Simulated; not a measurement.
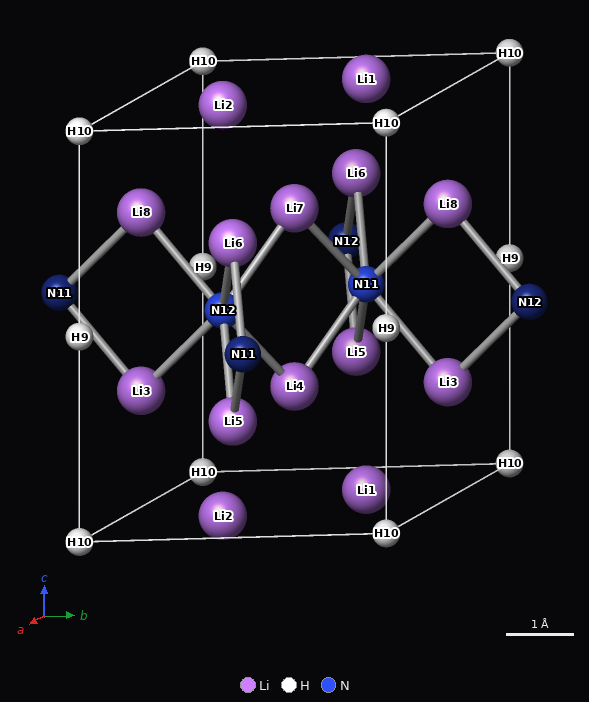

Fig. 1: The input geometry of the first run (ball-and-stick view of the cell of the calculation, seen slightly off an axis; neighbours outside the cell are drawn fainter; atoms are numbered from 1 in the order of the input). An atom can appear more than once, as a periodic image.

## Li₄HN: a changed input and its effect

System: Li₄HN (P6/mmm, 12 atoms in the cell).
Method of the first run: DFT PBE, scalar-relativistic, plane waves, PAW, no spin polarisation.

The structure was made by swapping elements on the sites of another compound; it need not be a known phase. Text and figures count atoms from 1; the logs count them from 0 in places.

### Input file, the first run
```yaml
crystal:
  lattice:
    - [4.6422983079, 0.0, 0.0]
    - [-2.321149154, 4.0203482667, 0.0]
    - [0.0, 0.0, 6.3743735878]
  atoms:
    - { symbol: Li, position: [0.3333333333, 0.6666666667, 0.0] }
    - { symbol: Li, position: [0.6666666667, 0.3333333333, 0.0] }
    - { symbol: Li, position: [0.5, 0.0, 0.283] }
    - { symbol: Li, position: [0.5, 0.5, 0.283] }
    - { symbol: Li, position: [0.0, 0.5, 0.283] }
    - { symbol: Li, position: [0.0, 0.5, 0.717] }
    - { symbol: Li, position: [0.5, 0.5, 0.717] }
    - { symbol: Li, position: [0.5, 0.0, 0.717] }
    - { symbol: H, position: [0.0, 0.0, 0.5] }
    - { symbol: H, position: [0.0, 0.0, 0.0] }
    - { symbol: "N", position: [0.3333333333, 0.6666666667, 0.5] }
    - { symbol: "N", position: [0.6666666667, 0.3333333333, 0.5] }
basis:
  ecutwfc: 420
kpoints:
  mp_grid: { grid: [6, 6, 4] }
hamiltonian:
  xc: pbe
scf:
  occupations: { method: gaussian, width: 0.1 }
  lower_state_search: "off"
output:
  forces: true
  stress: true
  eigenvalues: true
```

Launched with:
```bash
dft run input.yaml --threads 1 --pin off --max-ram 2560MiB --backend cpu --events-out ev --progress --plain --runs-dir out
```

Hardware: 1 thread of Arm Neoverse V1, 24 GiB of memory available, shared host.

### Output, shortened to warnings, some set-up lines, iterations and results (the first run)
```
Basis set: ecut = 420 eV, 2307 PW (Γ), exchange–correlation on 64×64×90 points (8 copies of the dense FFT grid, shifted against one another)
Symmetry: 24 space group operations
k-points: 21 of 144
Initial density: superposition of atomic densities (neutral atoms: chi_scale 0, normalization atom), corrected by the library's trained network
[...]
SCF iter   1: F=—  HF=-2429.346039 eV  |F-HF|=—  |Δ(HF+E_count)|=         —  Δρ=6.25e-3  dr2=1.42e-1  ethr=1.77e-3  ⟨swp⟩=6.5  Hψ=3100  notcnv=0  defer=21
SCF iter   2: F=—  HF=-2429.336077 eV  |F-HF|=—  |Δ(HF+E_count)|=   9.96e-3  Δρ=2.82e-3  dr2=3.58e-2  ethr=3.95e-4  ⟨swp⟩=1.0  Hψ=798  notcnv=0  defer=24
SCF iter   3: F=—  HF=-2429.334121 eV  |F-HF|=—  |Δ(HF+E_count)|=   1.96e-3  Δρ=1.08e-3  dr2=2.19e-3  ethr=9.93e-5  ⟨swp⟩=1.0  Hψ=532  notcnv=0  defer=24
SCF iter   4: F=—  HF=-2429.334077 eV  |F-HF|=—  |Δ(HF+E_count)|=   4.46e-5  Δρ=4.23e-4  dr2=7.60e-4  ethr=6.08e-6  ⟨swp⟩=1.0  Hψ=532  notcnv=0  defer=24
SCF iter   5: F=—  HF=-2429.334029 eV  |F-HF|=—  |Δ(HF+E_count)|=   4.77e-5  Δρ=1.57e-4  dr2=1.07e-4  ethr=2.11e-6  ⟨swp⟩=1.0  Hψ=532  notcnv=0  defer=24
SCF iter   6: F=—  HF=-2429.334022 eV  |F-HF|=—  |Δ(HF+E_count)|=   7.01e-6  Δρ=3.49e-5  dr2=4.30e-6  ethr=2.97e-7  ⟨swp⟩=1.0  Hψ=532  notcnv=0  defer=24
SCF iter   7: F=—  HF=-2429.334010 eV  |F-HF|=—  |Δ(HF+E_count)|=   1.17e-5  Δρ=8.83e-6  dr2=2.45e-7  ethr=1.19e-8  ⟨swp⟩=2.3  Hψ=684  notcnv=0  defer=24
SCF iter   8: F=-2429.334010 eV  HF=-2429.334010 eV  |F-HF|=2.40e-9  |Δ(HF+E_count)|=   7.14e-9  Δρ=1.28e-6  dr2=5.00e-9  ethr=2.78e-10  ⟨swp⟩=8.3  Hψ=2471  notcnv=0
SCF 1 converged in 8 iterations: F = -2429.334010 eV  dr2 = 5.00e-9
SCF converged after 8 iterations
Free energy (F): -2429.334010 eV
Harris-Foulkes:  -2429.334010 eV  (|F-HF|=2.40e-9)
Internal energy: -2429.308804 eV  (E = F + TS)
E sigma→0 (E₀):  -2429.321407 eV
Entropy (-TS):   -0.025206 eV (-2.100 meV/atom)
Fermi energy:    3.220512 eV
--- Per-component energies (eV) ---
  E_band       = -706.244385
  E_kinetic    = 465.472829
  E_local      = -1692.364263  (includes V_loc(G=0)·N_el)
  E_nonlocal   = -167.547361
  E_hartree    = 556.065639
  E_xc         = -223.028082
  E_vxc        = -285.457054  (∫ρ·V_xc dr)
  E_paw        = -422.602065  (= ΣΔE_a)
  E_vpaw       = -138.478179  (= ΣTr[D̂ρ^β])
  E_aug_tail   = -0.001501  (compensation charges beyond the density's cutoff)
  E_ewald      = -945.304001
  E_smearing   = -0.025206  (= −TS)
  E_closure    = 0.000000  (closes the sum)
  Σ components = -2429.334010   (vs F -2429.334010, Δ=0.00e0)
--- Forces (eV/Å), atoms counted from 1 ---
  atom   1  Li     0.00000000     0.00000000     0.00000000
  atom   2  Li    -0.00000000    -0.00000000     0.00000000
  atom   3  Li     0.00000000     0.00000000     1.94890568
  atom   4  Li    -0.00000000     0.00000000     1.94890568
  atom   5  Li     0.00000000     0.00000000     1.94890568
  atom   6  Li     0.00000000     0.00000000    -1.94890568
  atom   7  Li     0.00000000     0.00000000    -1.94890568
  atom   8  Li     0.00000000     0.00000000    -1.94890568
  atom   9  H      0.00000000     0.00000000     0.00000000
  atom  10  H      0.00000000     0.00000000     0.00000000
  atom  11  N      0.00000000    -0.00000000     0.00000000
  atom  12  N     -0.00000000     0.00000000     0.00000000
  max |Σ_I F_I| component: 4.44e-16 eV/Å
--- Stress (GPa, compression-positive) ---
       14.367440      -0.000000       0.000000
       -0.000000      14.367440       0.000000
        0.000000       0.000000       6.164256
  P = ⅓ Tr σ = 11.6330 GPa (116.330 kbar)
```

The input of the second run differs as follows (lines with − go, lines with + come):
```diff
-    - { symbol: "N", position: [0.3333333333, 0.6666666667, 0.5] }
-    - { symbol: "N", position: [0.6666666667, 0.3333333333, 0.5] }
+    - { symbol: "N", position: [0.3333333333, 0.6666666667, 0.5], spin: 1.0 }
+    - { symbol: "N", position: [0.6666666667, 0.3333333333, 0.5], spin: 1.0 }
+  populations: true
+magnetization:
+  spin_polarized: true
```

Predict how the results change.

With the same functional and potentials, the second run lies 0.6 meV per atom lower. With spin allowed, the absolute moment of the cell comes to 0.73 μB. The SCF takes 23 iterations against 8. On the same kind of shared host the second run took about 4.9 times as long.

### Output, shortened to warnings, some set-up lines, iterations and results (the second run)
```
Basis set: ecut = 420 eV, 2307 PW (Γ), exchange–correlation on 64×64×90 points (8 copies of the dense FFT grid, shifted against one another)
Symmetry: 24 space group operations
k-points: 21 of 144
[...]
SCF iter   1: F=—  HF=-2432.428298 eV  |F-HF|=—  |Δ(HF+E_count)|=         —  Δρ=4.72e-2 (↑4.72e-2 ↓3.15e-2)  dr2=2.22e1  dr2_m=2.26e-1  M=1.014 μB ∫|m|=1.178 μB  β_m=0.30  …
SCF iter   2: F=—  HF=-2430.344308 eV  |F-HF|=—  |Δ(HF+E_count)|=    2.08e0  Δρ=2.32e-2 (↑1.83e-2 ↓2.32e-2)  dr2=4.81e0  dr2_m=1.06e-1  M=0.840 μB ∫|m|=1.230 μB  β_m=0.30  …
SCF iter   3: F=—  HF=-2429.679910 eV  |F-HF|=—  |Δ(HF+E_count)|=   6.64e-1  Δρ=1.66e-2 (↑1.66e-2 ↓1.39e-2)  dr2=2.49e0  dr2_m=1.05e-1  M=0.687 μB ∫|m|=1.011 μB  β_m=0.30  …
SCF iter   4: F=—  HF=-2429.317078 eV  |F-HF|=—  |Δ(HF+E_count)|=   3.63e-1  Δρ=1.20e-2 (↑1.20e-2 ↓1.01e-2)  dr2=3.61e-1  dr2_m=4.72e-2  M=0.830 μB ∫|m|=1.002 μB  β_m=0.30  …
SCF iter   5: F=—  HF=-2429.396560 eV  |F-HF|=—  |Δ(HF+E_count)|=   7.95e-2  Δρ=1.17e-2 (↑8.49e-3 ↓1.17e-2)  dr2=6.79e-1  dr2_m=3.55e-2  M=0.647 μB ∫|m|=0.979 μB  β_m=0.30  …
[... 14 lines ...]
SCF iter  20: F=—  HF=-2429.340712 eV  |F-HF|=—  |Δ(HF+E_count)|=   4.00e-6  Δρ=1.92e-5 (↑1.65e-5 ↓1.92e-5)  dr2=1.67e-7  dr2_m=3.15e-7  M=0.588 μB ∫|m|=0.727 μB  β_m=1.00  …
SCF iter  21: F=-2429.340714 eV  HF=-2429.340714 eV  |F-HF|=3.51e-9  |Δ(HF+E_count)|=   1.55e-6  Δρ=2.95e-6 (↑2.95e-6 ↓2.64e-6)  dr2=1.81e-8  dr2_m=7.27e-9  M=0.591 μB …
SCF iter  22: F=-2429.340714 eV  HF=-2429.340714 eV  |F-HF|=7.66e-10  |Δ(HF+E_count)|=   2.98e-8  Δρ=1.52e-6 (↑1.23e-6 ↓1.52e-6)  dr2=5.10e-9  dr2_m=1.81e-9  M=0.591 μB …
SCF iter  23: F=-2429.340714 eV  HF=-2429.340714 eV  |F-HF|=1.67e-10  |Δ(HF+E_count)|=   9.12e-9  Δρ=3.20e-7 (↑3.20e-7 ↓2.68e-7)  dr2=6.57e-11  dr2_m=8.59e-11  M=0.590 μB …
SCF 1 converged in 23 iterations: F = -2429.340714 eV  dr2 = 6.57e-11
SCF converged after 23 iterations
Magnetization: 0.5904 μB (18.2952 up, 17.7048 down)
Absolute magnetization: 0.7324 μB (∫|ρ↑−ρ↓|, with the PAW one-centre terms)
Spin contamination: 0.0564 ħ² per cell (⟨S²⟩ above its minimum at these occupations)
Per-site moments (μB) at R_I (Å): [(-0.007267198584705789, 0.9269911724573356), (-0.007267198584705776, 0.9269911724573354), (0.00048816414407103274, 0.7944520243653292), (0.0004881641440709929, 0.7944520243653296), (0.00048816414407096216, 0.7944520243653292), (0.00048816414407099024, …
Free energy (F): -2429.340714 eV
Harris-Foulkes:  -2429.340714 eV  (|F-HF|=1.67e-10)
Internal energy: -2429.324144 eV  (E = F + TS)
E sigma→0 (E₀):  -2429.332429 eV
Entropy (-TS):   -0.016569 eV (-1.381 meV/atom)
Fermi energy:    3.233844 eV
--- Per-component energies (eV) ---
  E_band       = -706.097308
  E_kinetic    = 465.720949
  E_local      = -1692.699198  (includes V_loc(G=0)·N_el)
  E_nonlocal   = -167.527647
  E_hartree    = 556.270238
  E_xc         = -223.141283
  E_vxc        = -285.604235  (∫ρ·V_xc dr)
  E_paw        = -422.641691  (= ΣΔE_a)
  E_vpaw       = -138.526079  (= ΣTr[D̂ρ^β])
  E_aug_tail   = -0.001511  (compensation charges beyond the density's cutoff)
  E_ewald      = -945.304001
  E_smearing   = -0.016569  (= −TS)
  E_closure    = 0.000000  (closes the sum)
  Σ components = -2429.340714   (vs F -2429.340714, Δ=0.00e0)
--- Forces (eV/Å), atoms counted from 1 ---
  atom   1  Li    -0.00000000     0.00000000     0.00000000
  atom   2  Li     0.00000000     0.00000000     0.00000000
  atom   3  Li     0.00000000     0.00000000     1.94909883
  atom   4  Li     0.00000000     0.00000000     1.94909883
  atom   5  Li     0.00000000    -0.00000000     1.94909883
  atom   6  Li     0.00000000     0.00000000    -1.94909883
  atom   7  Li     0.00000000     0.00000000    -1.94909883
  atom   8  Li     0.00000000     0.00000000    -1.94909883
  atom   9  H     -0.00000000    -0.00000000     0.00000000
  atom  10  H      0.00000000     0.00000000     0.00000000
  atom  11  N      0.00000000    -0.00000000     0.00000000
  atom  12  N     -0.00000000     0.00000000     0.00000000
  max |Σ_I F_I| component: 8.88e-16 eV/Å
--- Stress (GPa, compression-positive) ---
       14.573984      -0.000000       0.000000
       -0.000000      14.573984       0.000000
        0.000000       0.000000       6.100440
  P = ⅓ Tr σ = 11.7495 GPa (117.495 kbar)
--- Löwdin populations: 12 sites ---
[...]
```

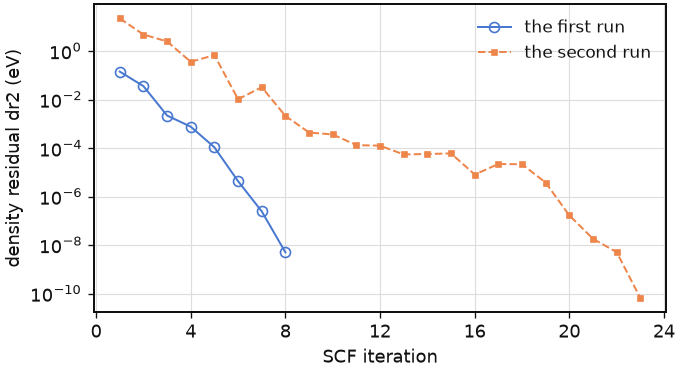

Fig. 2: Convergence of the two runs: density residual dr2 against the SCF iteration. The first run takes 8 iterations in all, and the second run takes 23.

### The two runs side by side

| quantity | the first run | the second run |
| --- | --- | --- |
| outcome | converged | converged |
| free energy per atom (eV) | −202.4445 | −202.4451 |
| energy per atom, smearing taken to zero (eV) | −202.4435 | −202.4444 |
| gap on the mesh (eV) | 0.00 | 0.00 |
| pressure (GPa) | 11.63 | 11.75 |
| largest force (eV/Å) | 1.949 | 1.949 |
| SCF iterations | 8 | 23 |
| irreducible k-points | 21 | 21 |
| plane waves at Γ | 2307 | 2307 |
| net moment of the cell (μB) | – | 0.59 |
| absolute moment of the cell (μB) | – | 0.73 |
| wall time (shared host) | 4.6 s | 22 s |
